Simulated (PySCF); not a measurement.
System: C$_{5}$H$_{8}$NO$_{2}$ (doublet).

The calculation's input:

```
{"job": {"kind": "epr", "basis": "pcH-1"}, "charge": 0, "multiplicity": 2}
C      2.430570    -0.736323    -0.291232
N      1.053890    -0.320733    -0.374383
C      0.526045     0.651800     0.388821
O      1.132579     1.269109     1.235841
C     -0.966929     0.873694     0.115028
C     -1.562029     0.169381    -1.056319
O     -2.413570    -0.623471    -0.299931
C     -1.893972    -0.068339     0.911142
H      2.968097    -0.493773    -1.210440
H      2.885708    -0.201522     0.541133
H      2.494177    -1.811037    -0.112096
H      0.444048    -0.738945    -1.069721
H     -1.179662     1.939631     0.235157
H     -1.850253     0.498932    -2.036615
H     -1.396521    -0.821586     1.525319
H     -2.679778     0.422127     1.486886
```

Launched as:

```sh
OMP_NUM_THREADS=1 python probes_run.py task.json out
```

Geometry: GFN2-xTB.

Level of theory: UKS B3LYP, pcH-1 on C H N O, non-relativistic, mean-field spin-orbit, GIAO (PySCF 2.14.0, density-fitted response routines).

> What will maps of the electron density, electron localisation function and spin density show?

C–O (1.21 Å): ρ is about 3.3 e/Å³ halfway; the ELF peaks at about 0.85 between the atoms (a multiple bond).
C–N (1.34 Å): ρ at the midpoint is about 2.4 e/Å³; the ELF peaks at about 0.90 between the atoms: localised, covalent bonding.
C–C (1.49 Å): the density is about 1.8 e/Å³ at the midpoint; the ELF peaks at about 0.95 between the atoms; a shared electron pair.
N–H (1.02 Å): ρ at the midpoint is about 2.9 e/Å³; the ELF climbs to about 1 towards the hydrogen, as it does in any bond to H: an ordinary covalent bond to hydrogen.
The unpaired spin (1 electron) lies mostly on C6 (about 0.6) and O7 (about 0.2), in electrons by Hirshfeld's partition.

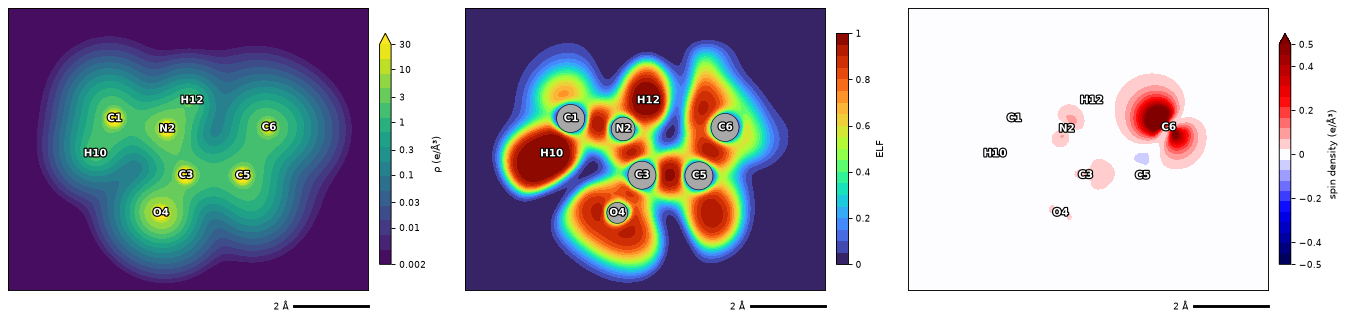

Computed electron density, electron localisation function and spin density on the plane of atoms C1, N2 and C3, in this order. Grey discs cover the atomic cores in the ELF map. 

Time and hardware: the PySCF run behind this (16 atoms in its input) took 77 s (wall time) on one thread of Arm Neoverse V2, with a peak memory of 0.97 GiB. The host was shared with other jobs.
